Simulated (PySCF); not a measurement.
**C₈H₈: a tour of settings**

Which settings matter for C₈H₈ (`C#C[C@@]1(C=C)CC1=C`), and how do bad ones show?

The runs use PySCF 2.14.0, with density-fitted response routines of our own; the level of theory stands in each step. All values are computed, except where a source is named. Atoms count from 0, in the outputs and in this text.

**1. The starting structure**

16 atoms, charge 0, multiplicity 1; geometry from: GFN2-xTB.

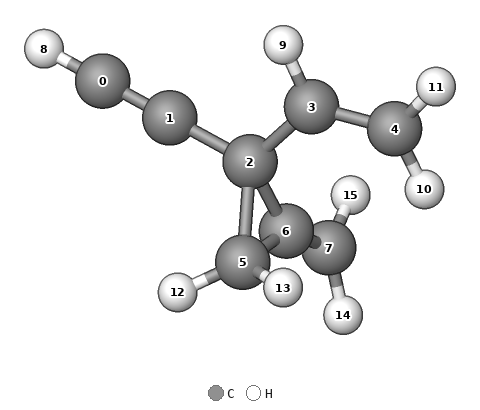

The starting geometry (carbon grey, hydrogen white), atoms numbered.

**2. J couplings: BLYP/pcseg-1**

What the job is given:

```
{"job": {"kind": "j", "xc": "BLYP", "basis": "pcseg-1"}, "charge": 0, "multiplicity": 1}
C      0.875073     2.884147     0.279300
C      0.437069     1.780274     0.122059
C     -0.091068     0.461123    -0.067498
C     -1.416778     0.221966     0.552793
C     -1.979179    -0.967500     0.687634
C      0.236082    -0.224501    -1.409606
C      0.885108    -0.652089    -0.179364
C      1.718789    -1.438775     0.446362
H      1.257806     3.850490     0.419264
H     -1.922159     1.113800     0.899628
H     -1.490155    -1.872128     0.364080
H     -2.951891    -1.082738     1.133349
H      0.807729     0.341590    -2.132286
H     -0.534591    -0.848748    -1.840739
H      2.279493    -2.197216    -0.077378
H      1.881074    -1.360751     1.509088
```

Method: BLYP/pcseg-1 indirect spin-spin coupling, non-relativistic, gas phase.

Started as:

```
OMP_NUM_THREADS=1 python probes_run.py task.json out
```

The driver reads the jobs from task.json and runs them one after another.

The program printed:

```text
coarse grid: 13648 points
cycle   1  E = -309.1146557251  dE =  1.068e+00  |g| = 5.797e-01  |ddm| = 4.841e+00
cycle   2  E = -309.0558214269  dE =  5.883e-02  |g| = 7.402e-01  |ddm| = 1.634e+00
cycle   3  E = -309.2075975052  dE = -1.518e-01  |g| = 1.393e-01  |ddm| = 9.633e-01
cycle   4  E = -309.2113526241  dE = -3.755e-03  |g| = 7.615e-02  |ddm| = 2.276e-01
cycle   5  E = -309.2127165534  dE = -1.364e-03  |g| = 2.867e-02  |ddm| = 1.059e-01
cycle   6  E = -309.2129208755  dE = -2.043e-04  |g| = 8.604e-03  |ddm| = 3.440e-02
cycle   7  E = -309.2129383171  dE = -1.744e-05  |g| = 2.676e-03  |ddm| = 1.073e-02
cycle   8  E = -309.2129401870  dE = -1.870e-06  |g| = 4.290e-04  |ddm| = 3.908e-03
final grid: 132640 points
cycle   9  E = -309.2954752508  dE = -5.007e-05  |g| = 8.979e-03  |ddm| = 8.253e-02
cycle  10  E = -309.2954505573  dE =  2.469e-05  |g| = 1.285e-02  |ddm| = 2.733e-02
cycle  11  E = -309.2954913894  dE = -4.083e-05  |g| = 5.352e-03  |ddm| = 2.017e-02
cycle  12  E = -309.2954988265  dE = -7.437e-06  |g| = 4.801e-04  |ddm| = 5.324e-03
cycle  13  E = -309.2954988749  dE = -4.840e-08  |g| = 2.162e-04  |ddm| = 9.376e-04
cycle  14  E = -309.2954988854  dE = -1.048e-08  |g| = 8.923e-05  |ddm| = 2.948e-04
cycle  15  E = -309.2954988876  dE = -2.205e-09  |g| = 1.625e-05  |ddm| = 1.298e-04
cycle  16  E = -309.2954988876  dE = -6.776e-11  |g| = 5.224e-06  |ddm| = 2.899e-05
converged SCF energy = -309.2954988876

Indirect spin-spin couplings (Hz)
  i      j    bonds     total        FC       PSO       DSO        SD
  0 C    1 C    1    189.153   184.589     4.447     0.117         -
  0 C    2 C    2     12.264    12.594    -0.222    -0.107         -
  0 C    3 C    3      2.813     2.824     0.039    -0.051         -
  0 C    4 C    4      0.491     0.513     0.051    -0.073         -
  0 C    5 C    3      3.307     3.115     0.254    -0.063         -
  0 C    6 C    3      2.523     2.380     0.196    -0.053         -
  0 C    7 C    4      0.510     0.407     0.151    -0.048         -
  0 C    8 H    1    234.928   235.587    -1.186     0.527         -
  0 C   11 H    5      0.356     0.422     0.173    -0.239         -
  0 C   13 H    4      0.603     0.560     0.409    -0.367         -
  0 C   14 H    5      0.246     0.311     0.172    -0.237         -
  1 C    2 C    1    104.438   106.094    -1.971     0.315         -
  1 C    3 C    2     -0.328    -0.324    -0.052     0.048         -
  1 C    4 C    3      4.010     3.970     0.105    -0.065         -
  1 C    5 C    2     -2.643    -2.511    -0.155     0.023         -
  1 C    6 C    2     -3.761    -3.620    -0.186     0.045         -
  1 C    7 C    3      1.746     1.755     0.016    -0.025         -
  1 C    8 H    2     37.286    34.021     4.438    -1.173         -
  1 C    9 H    3      4.259     4.069    -0.077     0.267         -
  1 C   10 H    4     -0.363    -0.307     0.188    -0.244         -
  1 C   11 H    4      0.297     0.350     0.202    -0.255         -
  1 C   12 H    3      5.199     5.074    -0.069     0.194         -
  1 C   13 H    3      2.016     2.139     0.227    -0.350         -
  1 C   14 H    4     -1.313    -1.237     0.168    -0.244         -
  1 C   15 H    4     -0.745    -0.767     0.021     0.001         -
  2 C    3 C    1     65.962    67.196    -1.538     0.303         -
  2 C    4 C    2      1.286     1.547    -0.256    -0.005         -
  2 C    5 C    1     17.849    17.108     0.484     0.257         -
  2 C    6 C    1     31.514    32.413    -1.205     0.306         -
  2 C    7 C    2     -1.048    -0.746    -0.245    -0.058         -
  2 C    8 H    3      2.757     2.897     0.273    -0.413         -
  2 C    9 H    2      5.880     6.006    -0.103    -0.024         -
  2 C   10 H    3      5.797     5.751    -0.057     0.103         -
  2 C   11 H    3     10.411    10.635     0.168    -0.392         -
  2 C   12 H    2     -0.784    -1.045     0.387    -0.127         -
  2 C   13 H    2     -0.520    -0.834     0.414    -0.099         -
  2 C   14 H    3      7.741     8.024     0.123    -0.405         -
  2 C   15 H    3      3.624     3.728    -0.040    -0.064         -
  3 C    4 C    1     89.618    98.809    -9.353     0.162         -
  3 C    5 C    2     -2.335    -2.100    -0.243     0.007         -
  3 C    6 C    2     -2.379    -2.261    -0.142     0.024         -
  3 C    7 C    3      1.009     1.075    -0.029    -0.037         -
  3 C    8 H    4     -1.393    -1.270     0.116    -0.239         -
  3 C    9 H    1    162.607   161.767    -0.092     0.932         -
  3 C   10 H    2     -1.729     0.218    -1.504    -0.443         -
  3 C   11 H    2      1.257     3.090    -1.340    -0.493         -
  3 C   12 H    3      0.847     0.992     0.220    -0.364         -
  3 C   13 H    3      3.335     3.339    -0.117     0.113         -
  3 C   14 H    4     -1.095    -0.959     0.148    -0.284         -
  3 C   15 H    4     -0.540    -0.537     0.036    -0.039         -
  4 C    5 C    3      3.230     3.238    -0.004    -0.004         -
  4 C    6 C    3      2.526     2.586    -0.089     0.029         -
  4 C    7 C    4      0.390     0.365     0.038    -0.013         -
  4 C    8 H    5     -0.205    -0.107     0.157    -0.254         -
  4 C    9 H    2     -0.479     1.222    -1.191    -0.510         -
  4 C   10 H    1    159.810   158.913     0.178     0.719         -
  4 C   11 H    1    164.494   163.619     0.242     0.633         -
  4 C   13 H    4     -0.154    -0.194    -0.159     0.198         -
  4 C   14 H    5      0.274     0.349     0.091    -0.166         -
  5 C    6 C    1     33.933    35.636    -1.948     0.245         -
  5 C    7 C    2     -1.838    -1.320    -0.423    -0.095         -
  5 C    8 H    4     -1.520    -1.480     0.231    -0.270         -
  5 C    9 H    3      0.684     0.822     0.208    -0.346         -
  5 C   10 H    4     -0.941    -1.024    -0.083     0.167         -
  5 C   11 H    4     -1.495    -1.413     0.215    -0.297         -
  5 C   12 H    1    171.621   170.396     0.325     0.900         -
  5 C   13 H    1    173.583   172.356     0.304     0.922         -
  5 C   14 H    3      3.292     3.440     0.033    -0.181         -
  5 C   15 H    3      7.422     7.763     0.142    -0.483         -
  6 C    7 C    1    113.818   121.989    -8.378     0.206         -
  6 C    8 H    4     -1.217    -1.154     0.182    -0.244         -
  6 C    9 H    3      2.561     2.720     0.226    -0.385         -
  6 C   10 H    4     -0.363    -0.663    -0.110     0.409         -
  6 C   11 H    4     -0.742    -0.670     0.200    -0.272         -
  6 C   12 H    2     -4.246    -4.115     0.077    -0.208         -
  6 C   13 H    2     -3.211    -3.101     0.091    -0.201         -
  6 C   14 H    2      0.658     2.371    -1.323    -0.390         -
  6 C   15 H    2     -1.716     0.037    -1.373    -0.379         -
  7 C    8 H    5     -0.163    -0.110     0.143    -0.197         -
  7 C   11 H    5     -0.212    -0.159     0.176    -0.229         -
  7 C   12 H    3      4.103     4.307     0.133    -0.337         -
  7 C   13 H    3      3.868     4.070     0.132    -0.334         -
  7 C   14 H    1    169.603   168.723     0.238     0.642         -
  7 C   15 H    1    169.379   168.511     0.214     0.654         -
  8 H    9 H    5     -0.240     0.060     0.300    -0.600         -
  8 H   10 H    6     -0.373    -0.016     0.617    -0.974         -
  8 H   11 H    6     -0.383    -0.069     0.510    -0.824         -
  8 H   12 H    5     -0.204     0.092     0.329    -0.625         -
  8 H   13 H    5     -0.513    -0.094     0.827    -1.246         -
  8 H   14 H    6     -0.526    -0.197     0.515    -0.843         -
  8 H   15 H    6     -0.306    -0.061     0.299    -0.544         -
  9 H   10 H    3     11.734    13.325     1.576    -3.166         -
  9 H   11 H    3      8.145     8.611     0.127    -0.593         -
  9 H   12 H    4     -0.310     0.111     0.980    -1.400         -
 10 H   11 H    2      0.029     0.763     2.602    -3.336         -
 10 H   12 H    5     -0.428    -0.078     0.815    -1.164         -
 10 H   13 H    5      0.666     0.075    -1.144     1.734         -
 11 H   12 H    5     -0.618    -0.149     0.969    -1.438         -
 11 H   14 H    6     -0.483    -0.147     0.639    -0.975         -
 11 H   15 H    6     -0.250    -0.010     0.418    -0.657         -
 12 H   13 H    2     -7.989    -7.386     2.159    -2.762         -
 12 H   14 H    4     -2.188    -1.926     0.413    -0.674         -
 12 H   15 H    4     -3.052    -2.444     1.039    -1.647         -
 13 H   14 H    4     -2.103    -1.847     0.407    -0.662         -
 13 H   15 H    4     -2.983    -2.379     1.046    -1.650         -
 14 H   15 H    2     -0.485     0.282     2.711    -3.478         -
```

It took 41 s on 1 thread of Arm Neoverse N1, shared host; peak memory 0.51 GiB.

This basis has no tight s functions, so the Fermi-contact terms are rough.

A choice of the couplings up to four bonds, sorted by the number of bonds; isotopes 13C, 1H:

```
   pair  bonds  J (Hz)  Fermi contact (Hz)  dihedral (°)
  C0–H8      1   234.9               235.6             –
  C0–C1      1   189.2               184.6             –
 C5–H13      1   173.6               172.4             –
 C5–H12      1   171.6               170.4             –
 C7–H14      1   169.6               168.7             –
 C7–H15      1   169.4               168.5             –
 C4–H11      1   164.5               163.6             –
  C3–H9      1   162.6               161.8             –
 C4–H10      1   159.8               158.9             –
  C1–H8      2    37.3                34.0             –
  C0–C2      2    12.3                12.6             –
H12–H13      2    -8.0                -7.4             –
  C2–H9      2     5.9                 6.0             –
 C6–H12      2    -4.2                -4.1             –
  C1–C6      2    -3.8                -3.6             –
 C6–H13      2    -3.2                -3.1             –
  C1–C5      2    -2.6                -2.5             –
  C3–C6      2    -2.4                -2.3             –
 H9–H10      3    11.7                13.3          -179
 C2–H11      3    10.4                10.6          -179
 H9–H11      3     8.1                 8.6             1
 C2–H14      3     7.7                 8.0           179
 C5–H15      3     7.4                 7.8          -180
 C2–H10      3     5.8                 5.8             1
 C1–H12      3     5.2                 5.1            -2
  C1–H9      3     4.3                 4.1            12
 C7–H12      3     4.1                 4.3           -74
H12–H15      4    -3.1                -2.4             –
H13–H15      4    -3.0                -2.4             –
H12–H14      4    -2.2                -1.9             –
H13–H14      4    -2.1                -1.8             –
  C5–H8      4    -1.5                -1.5             –
 C5–H11      4    -1.5                -1.4             –
  C3–H8      4    -1.4                -1.3             –
 C1–H14      4    -1.3                -1.2             –
  C6–H8      4    -1.2                -1.2             –
```

The spin-dipole term was not solved, so all couplings lack that part.

**3. NMR shieldings: HSE06/pcSseg-1**

Same as in step 2 but for these lines:

```diff
@@ -1,2 +1,2 @@
-{"job": {"kind": "j", "xc": "BLYP", "basis": "pcseg-1"}, "charge": 0, "multiplicity": 1}
+{"job": {"kind": "nmr", "xc": "HSE06", "basis": "pcSseg-1", "pop": false, "scf": {"damp": 0.2}}, "charge": 0, "multiplicity": 1}
 C      0.875073     2.884147     0.279300
```

With the program's defaults for keys left out, this is: GIAO HSE06/pcSseg-1 NMR shielding, non-relativistic, gas phase.

The program printed:

```text
damping 0.20 in the first 6 cycles
final grid: 132640 points
cycle   1  E = -309.0477637705  dE =  1.275e+00  |g| = 4.611e-01  |ddm| = 3.986e+00
cycle   2  E = -309.0830298507  dE = -3.527e-02  |g| = 2.967e-01  |ddm| = 8.649e-01
cycle   3  E = -309.0835080328  dE = -4.782e-04  |g| = 2.963e-01  |ddm| = 5.081e-01
cycle   4  E = -309.0529052228  dE =  3.060e-02  |g| = 4.523e-01  |ddm| = 6.676e-01
cycle   5  E = -308.9446254815  dE =  1.083e-01  |g| = 7.859e-01  |ddm| = 1.142e+00
cycle   6  E = -308.1541412630  dE =  7.905e-01  |g| = 1.887e+00  |ddm| = 2.571e+00
cycle   7  E = -302.2466979372  dE =  5.907e+00  |g| = 4.344e+00  |ddm| = 1.802e+01
cycle   8  E = -309.0477048518  dE = -6.801e+00  |g| = 4.435e-01  |ddm| = 1.762e+01
cycle   9  E = -309.0665579203  dE = -1.885e-02  |g| = 3.824e-01  |ddm| = 1.112e+00
cycle  10  E = -309.1024540628  dE = -3.590e-02  |g| = 1.058e-01  |ddm| = 4.816e-01
cycle  11  E = -309.1049895905  dE = -2.536e-03  |g| = 3.504e-02  |ddm| = 1.253e-01
cycle  12  E = -309.1053037750  dE = -3.142e-04  |g| = 4.962e-03  |ddm| = 3.563e-02
cycle  13  E = -309.1053080277  dE = -4.253e-06  |g| = 2.874e-03  |ddm| = 6.833e-03
cycle  14  E = -309.1053098226  dE = -1.795e-06  |g| = 8.911e-04  |ddm| = 3.154e-03
cycle  15  E = -309.1053099970  dE = -1.743e-07  |g| = 3.659e-04  |ddm| = 1.321e-03
cycle  16  E = -309.1053100320  dE = -3.503e-08  |g| = 9.062e-05  |ddm| = 4.570e-04
cycle  17  E = -309.1053100341  dE = -2.039e-09  |g| = 1.153e-05  |ddm| = 9.534e-05
cycle  18  E = -309.1053100341  dE = -3.365e-11  |g| = 4.176e-06  |ddm| = 2.257e-05
converged SCF energy = -309.1053100341

GIAO shielding tensors (ppm)
atom      isotropic    diamagn.    paramagn.     s11        s22        s33       span
  0 C      115.675     259.598    -143.923     42.055     47.588    257.383    215.328
  1 C       93.689     250.045    -156.356     -7.148     -6.277    294.490    301.638
  2 C      167.126     251.978     -84.852    133.636    148.904    218.838     85.202
  3 C       34.333     248.703    -214.370    -81.736     42.275    142.461    224.196
  4 C       67.604     254.883    -187.279    -48.993     78.921    172.886    221.879
  5 C      154.765     250.581     -95.817    111.372    161.262    191.659     80.287
  6 C       36.560     262.792    -226.232    -57.425     -7.466    174.571    231.996
  7 C       75.659     256.102    -180.443    -25.025     80.347    171.654    196.678
  8 H       30.436      34.523      -4.087     24.972     25.241     41.096     16.123
  9 H       24.929      30.059      -5.130     23.012     23.394     28.382      5.370
 10 H       26.754      32.400      -5.646     22.893     24.990     32.379      9.486
 11 H       26.451      28.220      -1.769     23.827     25.427     30.099      6.272
 12 H       29.789      30.585      -0.797     24.821     27.429     37.116     12.295
 13 H       30.372      31.225      -0.852     25.962     28.033     37.122     11.160
 14 H       25.783      28.895      -3.111     23.586     24.258     29.506      5.920
 15 H       25.729      31.261      -5.532     23.110     23.985     30.091      6.981
```

Wall time 84 s (1 thread of Arm Neoverse N1, shared host); peak memory 0.85 GiB.

The references, computed at this level on geometries of the same kind, shield at (ppm): 1H TMS 31.72, 13C TMS 186.2. Their shielding less the atom's gives the shift. The references are single molecules in the gas phase.

```
atoms                               environment  σ (ppm)  δ (ppm)
   C3                                 alkene CH     34.3    151.9
   C6           fully substituted alkene carbon     36.6    149.7
   C4                      terminal =CH2 carbon     67.6    118.6
   C7                      terminal =CH2 carbon     75.7    110.6
   C1                             alkyne carbon     93.7     92.5
   C0                    terminal alkyne carbon    115.7     70.6
   C5                three-membered-ring carbon    154.8     31.5
   C2                three-membered-ring carbon    167.1     19.1
   H9                  hydrogen on an alkene CH    24.93     6.79
  H15        hydrogen on a terminal =CH2 carbon    25.73     5.99
  H14        hydrogen on a terminal =CH2 carbon    25.78     5.94
  H11        hydrogen on a terminal =CH2 carbon    26.45     5.27
  H10        hydrogen on a terminal =CH2 carbon    26.75     4.96
  H12  hydrogen on a three-membered-ring carbon    29.79     1.93
  H13  hydrogen on a three-membered-ring carbon    30.37     1.35
   H8      hydrogen on a terminal alkyne carbon    30.44     1.28
```

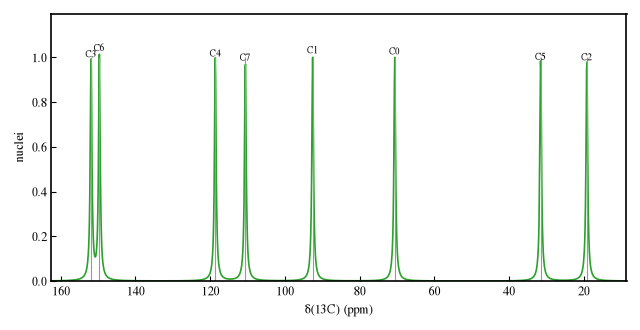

13C lines at the computed shifts, without couplings. Lines are broadened to a width of 0.53 ppm (Lorentzian).

Ring of atoms C2, C5, C6: NICS(0) -30.9, NICS(1) -7.3, NICS(1)zz -19.8 ppm (means of both faces). The ring holds saturated atoms, so no π current runs round it: these values come from its σ bonds, any local π bonds and neighbouring rings, and say nothing of aromaticity.

In rings of three or four atoms NICS is ruled by the nearby σ bonds, so it says little on aromaticity.

**4. Shielding tensors: SCAN/IGLO-II**

What the job is given:

```
{"job": {"kind": "nmr", "xc": "SCAN", "basis": "IGLO-II", "pop": false, "scf": {"max_cycle": 90}}, "charge": 0, "multiplicity": 1}
C      0.700058     2.307318     0.223440
C      0.349655     1.424219     0.097647
C     -0.072854     0.368898    -0.053998
C     -1.133422     0.177573     0.442234
C     -1.583343    -0.774000     0.550107
C      0.188866    -0.179601    -1.127685
C      0.708086    -0.521671    -0.143491
C      1.375031    -1.151020     0.357090
H      1.006245     3.080392     0.335411
H     -1.537727     0.891040     0.719702
H     -1.192124    -1.497702     0.291264
H     -2.361513    -0.866190     0.906679
H      0.646183     0.273272    -1.705829
H     -0.427673    -0.678998    -1.472591
H      1.823594    -1.757773    -0.061902
H      1.504859    -1.088601     1.207270
```

Level: SCAN/IGLO-II.

The program printed:

```text
NotImplementedError: meta-GGA GIAO
```

Run time: 61 s. Hardware: 1 thread of Arm Neoverse N1, shared host; peak memory 0.69 GiB.

Why it failed: This response code has no terms for the kinetic-energy density, so it refuses meta-GGA functionals here. Besides, the coordinates were scaled in this input. The remedy is to take a GGA or a hybrid, or another code, and undo the other change.

(Part 1 of 2 ends here.)
